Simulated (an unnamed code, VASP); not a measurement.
## Tl in two plane-wave programs

Wanted: the spread between two codes on one cell, functional and k mesh.

Calculated with the unnamed code; plane waves, with VASP 6.6.1 beside it; relaxation of cell and atoms at PBEsol.

### Step 1. Set-up

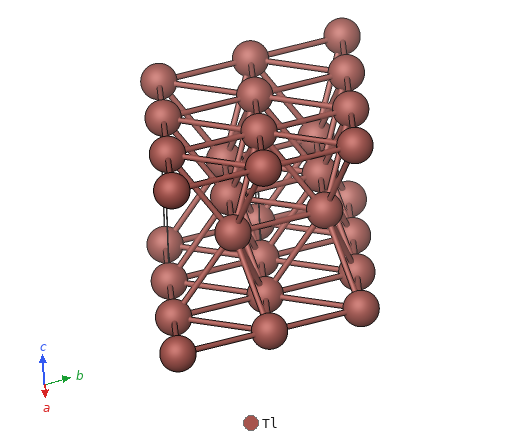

Start, viewed slightly off an axis; thallium brown. 3×2×1 cells are drawn. Some periodic images of atoms are drawn too.

### Step 2. The unnamed code: relaxation of cell and atoms, PBEsol

The unnamed code runs on its default PAW (the set named soft_2) files.

The relaxed volume is the usual yardstick between codes: its relative difference is about their pressure difference at one cell divided by the bulk modulus.

The input, input.yaml:

```yaml
crystal:
  lattice:
    - [3.46, 0.0, 0.0]
    - [-1.73, 2.9964478971, 0.0]
    - [0.0, 0.0, 5.53254]
  atoms:
    - { symbol: Tl, position: [0.0, 0.0, 0.0] }
    - { symbol: Tl, position: [0.3333333333, 0.6666666667, 0.5] }
hamiltonian:
  xc: pbesol
  pseudopotentials: { kind: paw }
kpoints:
  mp_grid: { grid: [13, 13, 7] }
scf:
  occupations: { method: methfessel_paxton, width: 0.15 }
relax:
  f_tol: 0.01
  max_steps: 60
  cell: { stress_tol: 0.05 }
output:
  forces: true
  stress: true
  write_density: true
  write_potential: true
  elf: true
  volumetric_format: npy
```

Launch:

```bash
$ dft run input.yaml --threads 4 --pin off --max-ram 9216MiB --backend cpu --events-out ev --progress --plain --runs-dir out
```

Numbers of over 12 decimals in the logs are rounded to 6 here.

The log of the run:

```text
Engine: dft, aarch64-unknown-linux-gnu
Pseudopotentials: kind: paw
Pseudopotential: Tl, paw, valence charge 13, recommended cutoff 420 eV (normal), Tl.paw
Functional definition: PBEsol
  exchange = pbesol_x
  correlation = pbesol_c
Crystal: 2 atoms, lattice volume = 57.360 Å³
Basis set: ecut = 420 eV, 1105 PW (Γ), exchange–correlation on 48×48×80 points (8 copies of the dense FFT grid, shifted against one another)
Bands: 17, of which v1, the nominal top of the filled ones, is band 13 counted from 1 (12 counted from 0)
Symmetry: 24 space group operations
Space group: P63/mmc (ITA 194), of the structure as read, at distance tolerance 3.9e-5 Å
k-points: 84 of 1183
Non-local potential: Tl, projectors of the file, l = 0: 2, l = 1: 2, l = 2: 2, l = 3: 1
PAW form: soft (Blöchl's): semilocal exchange-correlation on the pseudo side does not see the compensation charge
PAW frozen core: Tl, regenerated for the run's functional, and the local potential with it (the file was generated under x = pbe(κ = 0.804, μ = 0.219515), c = pbe(β = 0.066725))
PAW one-centre angular grid: Tl, 590 points (default); XC on 64 Gauss nodes
Initial density: superposition of atomic densities (neutral atoms: chi_scale 0, normalization atom), corrected by the library's trained network
Initial wavefunctions: pseudopotential atomic-orbital guess
Functional: x = pbesol(κ = 0.804, μ = 0.123457), c = pbesol(β = 0.046)
SCF iter   1: F=—  HF=-22591.357354 eV  |F-HF|=—  |Δ(HF+E_count)|=         —  Δρ=2.63e-3  dr2=4.50e-3  ethr=1.77e-3  ⟨swp⟩=5.4  Hψ=6797  notcnv=0
preconditioner: auto → Kerker (q_TF=auto, 2.391 Å⁻¹)  [metal: Δε(μ)=0.080 eV  Ē_g=13.639 eV  σ=0.150 eV  W_gap=0.42  n_scr=22 (ndim 8)  ℏωp=25.0 eV  f_vac=0.000  D(μ)=0.86/eV (n_scr^D=2)]
SCF iter   2: F=—  HF=-22591.354151 eV  |F-HF|=—  |Δ(HF+E_count)|=   3.20e-3  S|Δr|=    0.00e0  Δρ=1.06e-3  dr2=8.86e-4  ethr=1.73e-5  ⟨swp⟩=2.5  Hψ=3104  notcnv=0
SCF iter   3: F=—  HF=-22591.353830 eV  |F-HF|=—  |Δ(HF+E_count)|=   3.21e-4  S|Δr|=    0.00e0  Δρ=2.90e-4  dr2=6.13e-5  ethr=3.41e-6  ⟨swp⟩=2.0  Hψ=2270  notcnv=0
SCF iter   4: F=—  HF=-22591.353819 eV  |F-HF|=—  |Δ(HF+E_count)|=   1.06e-5  S|Δr|=    0.00e0  Δρ=8.33e-5  dr2=2.76e-6  ethr=2.36e-7  ⟨swp⟩=2.5  Hψ=2457  notcnv=0
SCF iter   5: F=—  HF=-22591.353819 eV  |F-HF|=—  |Δ(HF+E_count)|=   3.06e-7  S|Δr|=    0.00e0  Δρ=2.33e-5  dr2=2.08e-7  ethr=1.06e-8  ⟨swp⟩=2.0  Hψ=2503  notcnv=0
SCF iter   6: F=-22591.353819 eV  HF=-22591.353819 eV  |F-HF|=3.25e-9  |Δ(HF+E_count)|=   4.29e-8  S|Δr|=    0.00e0  Δρ=4.18e-6  dr2=8.24e-9  ethr=3.85e-10  ⟨swp⟩=6.9  Hψ=7717  notcnv=0
SCF 1 converged in 6 iterations: F = -22591.353819 eV  dr2 = 8.24e-9
  greatest PAW one-centre occupation: 0.962 electrons in one spin orbital (limit 2), on the Tl atom at site 1 (counted from 0), in its partial waves of l = 2
relax step   1: F+E_penalty+E_count = -22591.35381890 eV  Δ(F+E_penalty+E_count) = +0.000e0 eV  max|allowed force component| = 1.388e-17 eV/Å  Δτ_max = 0.0000 Å  P = -0.119 GPa  Ω = 57.360 Å³  (6 SCF iters, dr2 threshold 1.00e-7 eV, accepted)
[...]
relax step   2: F+E_penalty+E_count = -22591.35756776 eV  Δ(F+E_penalty+E_count) = -3.749e-3 eV  max|allowed force component| = 2.949e-17 eV/Å  Δτ_max = 0.0000 Å  P = +0.022 GPa  Ω = 57.189 Å³  energy of the carried Pulay correction = +4.464e-5 eV  (4 SCF iters, dr2 threshold 2.00e-7 eV, accepted)
[...]
relax step   3: F+E_penalty+E_count = -22591.35840330 eV  Δ(F+E_penalty+E_count) = -8.355e-4 eV  max|allowed force component| = 1.388e-17 eV/Å  Δτ_max = 0.0000 Å  P = -0.129 GPa  Ω = 57.566 Å³  energy of the carried Pulay correction = -4.947e-5 eV  (4 SCF iters, dr2 threshold 2.00e-7 eV, accepted)
[...]
relax step   4: F+E_penalty+E_count = -22591.35875328 eV  Δ(F+E_penalty+E_count) = -3.500e-4 eV  max|allowed force component| = 1.677e-17 eV/Å  Δτ_max = 0.0000 Å  P = +0.060 GPa  Ω = 57.224 Å³  energy of the carried Pulay correction = +3.669e-5 eV  (4 SCF iters, dr2 threshold 1.09e-7 eV, accepted)
[...]
relax step   5: F+E_penalty+E_count = -22591.35875199 eV  Δ(F+E_penalty+E_count) = +1.293e-6 eV  max|allowed force component| = 1.099e-17 eV/Å  Δτ_max = 0.0000 Å  P = -0.005 GPa  Ω = 57.319 Å³  energy of the carried Pulay correction = +1.264e-5 eV  (4 SCF iters, dr2 threshold 2.37e-8 eV, accepted)
[...]
relax step   6: F+E_penalty+E_count = -22591.35874858 eV  Δ(F+E_penalty+E_count) = +3.408e-6 eV  max|allowed force component| = 1.099e-17 eV/Å  Δτ_max = 0.0000 Å  P = -0.006 GPa  Ω = 57.319 Å³  stress off target by 9.29e-3 GPa  SCF on the basis re-selected at this cell (its energy is not comparable with the rows above)  (4 SCF iters)
basis re-selected at this cell: Δ(F+E_penalty+E_count) = +3.408e-6 eV, ΔP = -0.001 GPa vs the last step (what re-selecting the basis moved, of the pressure what is left beyond the Pulay correction that the steps carried, after the strain that the cell walked since its last selection, with what the two solves' SCF thresholds leave and, on support functions, any second-order correction that the steps lacked; it is no m [...]
SCF converged after 4 iterations
Stability not checked: this state was not tested for a lower state beside it, because cold or Methfessel-Paxton smearing, or corrected tetrahedra, fill the levels in a way that the test cannot read (fill_not_monotonic; see scf.lower_state_search)
Free energy (F): -22591.358749 eV
Harris-Foulkes:  -22591.358749 eV  (|F-HF|=0.00e0)
Internal energy: -22591.357945 eV  (E = F + TS)
E sigma→0 (E₀):  -22591.358548 eV
Entropy (-TS):   -0.000803 eV (-0.402 meV/atom)
Fermi energy:    10.160594 eV
--- Per-component energies (eV) ---
  E_band       = 11.588375
  E_kinetic    = 667.174235
  E_local      = -1754.704869  (includes V_loc(G=0)·N_el)
  E_nonlocal   = 638.260069
  E_hartree    = 646.256303
  E_xc         = -457.848061
  E_vxc        = -284.773081  (∫ρ·V_xc dr)
  E_paw        = -20034.696996  (= ΣΔE_a)
  E_vpaw       = -546.880625  (= ΣTr[D̂ρ^β])
  E_aug_tail   = 0.000068  (compensation charges beyond the density's cutoff)
  E_ewald      = -2295.875225
  E_core_change = 0.076530  (= ΣΔE_core)
  E_smearing   = -0.000803  (= −TS)
  E_closure    = 0.000000  (closes the sum)
  Σ components = -22591.358749   (vs F -22591.358749, Δ=0.00e0)
--- Forces (eV/Å), atoms counted from 1 ---
  atom   1  Tl     0.00000000     0.00000000    -0.00000000
  atom   2  Tl    -0.00000000    -0.00000000     0.00000000
  max |Σ_I F_I| component: 3.47e-18 eV/Å
--- Stress (GPa, compression-positive) ---
       -0.004979      -0.000000       0.000000
       -0.000000      -0.004979       0.000000
        0.000000       0.000000      -0.009289
  P = ⅓ Tr σ = -0.0064 GPa (-0.064 kbar)
--- Band table (eV; the first three rows and the last of 84) ---
  k-point 0: bands = [... 9 lower, -0.8433, 0.1457, 5.3756, 7.4371, 17.7894, 17.7894, 19.9455, 19.9455]
  k-point 1: bands = [... 9 lower, -0.8499, 0.2604, 4.4823, 8.5592, 17.8843, 17.8843, 19.8399, 19.8399]
  k-point 2: bands = [... 9 lower, -0.8739, 0.6171, 3.2092, 10.5167, 17.7706, 18.1588, 18.1588, 19.5304]
  k-point 83: bands = [... 9 lower, -0.8279, 5.7697, 6.0430, 9.0950, 9.3077, 10.2895, 11.0398, 17.4946]
--- Relaxed structure (5 steps of the walk, 5 accepted, 1 SCFs on fresh bases) ---
  F+E_penalty+E_count = -22591.35874858 eV   max|allowed force component| = 1.099e-17 eV/Å   (the final SCF, on the basis selected at the relaxed cell)
  cell:  # Å, volume = 57.3187 Å³
    - [3.493514, 0.0, 0.0]
    - [-1.746757, 3.025472, -5.605657697067083e-19]
    - [0.0, -1.0350096681266232e-18, 5.423016]
  atoms:
    - { symbol: Tl, position: [9.25185853962003e-18, -5.08852219630634e-17, 0] }
    - { symbol: Tl, position: [0.333333, 0.666667, 0.500000] }
```

Elapsed: 6.3 s, on 4 threads of Arm Neoverse V2, shared host; peak memory 0.39 GiB.

### Step 3. VASP: relaxation of cell and atoms, PBEsol

The same cell, functional, mesh and smearing now go to VASP, with its own data sets and cutoff.

Lines of VASP's logs that name or quote its potential files are left out.

The input, INCAR:

```
SYSTEM = Tl
PREC = Accurate
ENCUT = 420
EDIFF = 1E-06
NELM = 120
ISMEAR = 1
SIGMA = 0.15
LREAL = .FALSE.
ALGO = Normal
GGA = PS
NBANDS = 9
LORBIT = 11
LWAVE = .FALSE.
LCHARG = .FALSE.
KPAR = 4
IBRION = 2
NSW = 30
ISIF = 3
EDIFFG = -0.01
POTIM = 0.4
```

The input, POSCAR:

```
Tl
1.0
    3.4600000000      0.0000000000      0.0000000000
   -1.7300000000      2.9964478971      0.0000000000
    0.0000000000      0.0000000000      5.5325400000
Tl
2
Direct
    0.0000000000      0.0000000000      0.0000000000
    0.3333333333      0.6666666667      0.5000000000
```

The input, KPOINTS:

```
Automatic mesh
0
Gamma
13 13 7
0 0 0
```

PAW data sets: Tl (PBE family, release 64).

Launch:

```bash
$ mpirun -np 4 vasp_std
```

The log of the run:

```text
[banner, memory and clock lines left out]
running    4 mpi-ranks, on    1 nodes
 distrk:  each k-point on    1 cores,    4 groups
 distr:  one band on    1 cores,    1 groups

 POSCAR found type information on POSCAR Tl
 POSCAR found :  1 types and       2 ions
|                                                                             |
|               ----> ADVICE to this user running VASP <----                  |
|                                                                             |
|     You enforced a specific xc type in the INCAR file but a different       |
|     [... a line on the potential file left out ...]
|     I HOPE YOU KNOW WHAT YOU ARE DOING!                                     |
|                                                                             |

 LDA part: xc-table for (Slater+PW92), standard interpolation
 POSCAR, INCAR and KPOINTS ok, starting setup
 FFT: planning ... GRIDC
 FFT: planning ... GRID_SOFT
 FFT: planning ... GRID
 WAVECAR not read
 entering main loop
       N       E                     dE             d eps       ncg     rms          rms(c)
DAV:   1     0.132223046770E+02    0.13222E+02   -0.16247E+03  1512   0.403E+02
DAV:   2    -0.468264884051E+01   -0.17905E+02   -0.17494E+02  2181   0.623E+01
DAV:   3    -0.532290581772E+01   -0.64026E+00   -0.63942E+00  2026   0.128E+01
DAV:   4    -0.532817009843E+01   -0.52643E-02   -0.52638E-02  1822   0.134E+00
DAV:   5    -0.532825118543E+01   -0.81087E-04   -0.81085E-04  1875   0.151E-01    0.594E-01
DAV:   6    -0.530755923524E+01    0.20692E-01   -0.46402E-03  1695   0.277E-01    0.359E-01
DAV:   7    -0.529512366504E+01    0.12436E-01   -0.12445E-02  1589   0.450E-01    0.328E-02
DAV:   8    -0.529527483904E+01   -0.15117E-03   -0.29598E-04  1887   0.978E-02    0.635E-03
DAV:   9    -0.529527109130E+01    0.37477E-05   -0.62515E-06  1866   0.137E-02    0.151E-03
DAV:  10    -0.529527534879E+01   -0.42575E-05   -0.16560E-06  1403   0.569E-03    0.711E-04
DAV:  11    -0.529527549670E+01   -0.14791E-06   -0.63335E-08   854   0.160E-03
   1 F= -.52952755E+01 E0= -.52952993E+01  d E =-.529528E+01
[...]
2 F= -.52981258E+01 E0= -.52981438E+01  d E =-.285031E-02
[...]
3 F= -.52997159E+01 E0= -.52995759E+01  d E =-.444040E-02
[...]
4 F= -.52998149E+01 E0= -.52996171E+01  d E =-.453940E-02
[...]
5 F= -.53004977E+01 E0= -.53002200E+01  d E =-.682819E-03
 trial-energy change:   -0.000683  1 .order   -0.000689   -0.001117   -0.000262
 step:   1.7170(harm=  1.6916)  dis= 0.00000  next Energy=    -5.300540 (dE=-0.725E-03)
 bond charge predicted
       N       E                     dE             d eps       ncg     rms          rms(c)
DAV:   1    -0.530056112478E+01   -0.63884E-04   -0.23412E-03  1861   0.239E-01    0.175E-02
DAV:   2    -0.530055264929E+01    0.84755E-05   -0.51415E-05  1564   0.408E-02    0.112E-02
DAV:   3    -0.530054325512E+01    0.93942E-05   -0.17063E-05  1625   0.167E-02    0.121E-03
DAV:   4    -0.530054336471E+01   -0.10959E-06   -0.37699E-07   976   0.378E-03
   6 F= -.53005434E+01 E0= -.53002436E+01  d E =-.728469E-03
 curvature:  -1.07 expect dE=-0.365E-05 dE for cont linesearch -0.362E-07
 trial: gam=-0.03052 g(F)=  0.342E-49 g(S)=  0.342E-05 ort = 0.609E-05 (trialstep = 0.138E+01)
 search vector abs. value=  0.406E-05
 reached required accuracy - stopping structural energy minimisation
```

OUTCAR, selected parts (step 3):

```text
ion  position               nearest neighbor table
   1  0.000  0.000  0.000-   2 3.41   2 3.41   2 3.41   2 3.41   2 3.41   2 3.41
   2  0.333  0.667  0.500-   1 3.41   1 3.41   1 3.41   1 3.41   1 3.41   1 3.41

  LATTYP: Found a hexagonal cell.
 ALAT       =     3.4600000000
 C/A-ratio  =     1.5990000000

 Subroutine GETGRP returns: Found 24 space group operations
 (whereof 12 operations were pure point group operations)

The static configuration has the point symmetry D_3h.
 The point group associated with its full space group is D_6h.

 Found     84 irreducible k-points:

   k-points           NKPTS =     84   k-points in BZ     NKDIM =     84   number of bands    NBANDS=      9

   dimension x,y,z NGX =    24 NGY =   24 NGZ =   40
   dimension x,y,z NGXF=    48 NGYF=   48 NGZF=   80

   ENCUT  =  420.0 eV  30.87 Ry    5.56 a.u.   5.78  5.78  9.24*2*pi/ulx,y,z

   NELECT =       6.0000    total number of electrons

 k-points in reciprocal lattice and weights: Automatic mesh
   0.00000000  0.00000000  0.00000000       0.001
   0.07692308 -0.00000000  0.00000000       0.005
   0.15384615 -0.00000000  0.00000000       0.005
   0.23076923 -0.00000000  0.00000000       0.005
   0.30769231 -0.00000000  0.00000000       0.005
   0.38461538 -0.00000000  0.00000000       0.005
   0.46153846  0.00000000  0.00000000       0.005
   0.07692308  0.07692308  0.00000000       0.005
   0.15384615  0.07692308  0.00000000       0.010
[...]
0.38461538  0.23076923  0.42857143       0.010
   0.30769231  0.30769231  0.42857143       0.010

 average (electrostatic) potential at core
       1 -40.5740       2 -40.5740

 E-fermi :   4.3915

 k-point     1 :       0.0000    0.0000    0.0000
  band No.  band energies     occupation
      1      -5.6554      2.00000
      2      -0.5084      2.00000
      3       1.6173      2.00000
      4      11.9326      0.00000
      5      11.9326      0.00000
      6      13.4192      0.00000
      7      13.4192      0.00000
      8      13.6036      0.00000
    ...

 k-point     2 :       0.0769   -0.0000    0.0000
  band No.  band energies     occupation
      1      -5.5472      2.00000
      2      -0.4299      2.00000
      3       1.7582      2.00000
      4      10.6550      0.00000
      5      11.4049      0.00000
      6      12.7076      0.00000
      7      13.9146      0.00000
      8      14.3590      0.00000
    ...

 k-point     3 :       0.1538   -0.0000    0.0000
  band No.  band energies     occupation
      1      -5.2216      2.00000
      2      -0.1967      2.00000
      3       2.1734      2.00000
      4       8.6289      0.00000
      5      10.5137      0.00000
      6      11.7550      0.00000
      7      13.3420      0.00000
      8      13.6017      0.00000
    ...

  Total        0.0034822      0.0034822      0.0123675      0.0000000     -0.0000000     -0.0000000
  in kB        0.0978320      0.0978320      0.3474607      0.0000000     -0.0000000     -0.0000000
  external PRESSURE =       0.1810416 kB  Pullay stress =       0.0000000 kB

  energy-cutoff  :      420.00
  volume of cell :       57.03
      direct lattice vectors                 reciprocal lattice vectors
     3.487873229  0.000000000  0.000000000     0.286707668  0.165530749  0.000000000
    -1.743936615  3.020586822 -0.000000000     0.000000000  0.331061499 -0.000000000
    -0.000000000  0.000000000  5.412975863    -0.000000000  0.000000000  0.184741263

 POSITION                                       TOTAL-FORCE (eV/Angst)
 -----------------------------------------------------------------------------------
     -0.00000      0.00000      5.41298        -0.000000      0.000000      0.000000
     -0.00000      2.01372      2.70649         0.000000     -0.000000     -0.000000
 -----------------------------------------------------------------------------------
    total drift:                                0.000000     -0.000000     -0.000000

  FREE ENERGIE OF THE ION-ELECTRON SYSTEM (eV)
  ---------------------------------------------------
  free  energy   TOTEN  =        -5.3005433647 eV

  energy  without entropy=       -5.2996439283  energy(sigma->0) =       -5.30024355

 reached required accuracy - stopping structural energy minimisation

 total charge
# of ion       s       p       d       tot
------------------------------------------
    1        1.633   0.702   0.073   2.407
    2        1.633   0.702   0.073   2.407
--------------------------------------------------
tot          3.265   1.405   0.145   4.815

[... 3 further parts left out ...]
```

### Step 4. Comparison

Known differences besides the PAW data sets themselves: both relaxations stop at a tolerance, which leaves soft axes loose, and VASP keeps its plane-wave basis; the data sets hold 26 valence electrons in the unnamed code (default PAW (the set named soft_2) files) and 6 in VASP; the unnamed code makes its cores anew for this functional, VASP keeps those of its PBE data sets; VASP leaves aspherical gradient terms in its spheres out (LASPH is not set), the unnamed code keeps them; the unnamed code adds a Pulay correction to the stress that steers its cell, VASP none. Total energies have different zeros and are not compared.

The two programs side by side:

```csv
quantity,unnamed code,VASP,difference
volume (Å³),57.32,57.03,+0.51 %
"edge a after relaxation, in the typed setting (Å)",3.494,3.488,+0.16 %
"edge c after relaxation, in the typed setting (Å)",5.423,5.413,+0.18 %
```

The walks stopped with -0.01 GPa left in the unnamed code and 0.02 GPa in VASP; each walk ends within a tolerance, so the volume difference is uncertain by about these residues over the bulk modulus, most in soft cells.

### Step 5. Summary of results

| Quantity | Value |
| --- | --- |
| difference in volume (relaxation of cell and atoms, PBEsol) | 0.51 % |

The difference in volume is 0.51 % (relaxation of cell and atoms, PBEsol), within the 1.2 % picked in this series as the mark of a large difference, as far as the stopping tolerances let one tell. Differences of this kind measure data sets and numerical settings, not the functional's error against experiment.

[Lines on the potential files, build, host, timing and source positions are cut from VASP's logs without a mark.]

[Logs are printed without paths, hosts, clocks, repeated set-up lines and the standing remarks that a program may print on its own settings, such as how far it seeks lower states.]

[Hosts, paths, dates, database ids (printed as entryN), source tags and the programs' standing remarks are cut or masked in the printed files.]
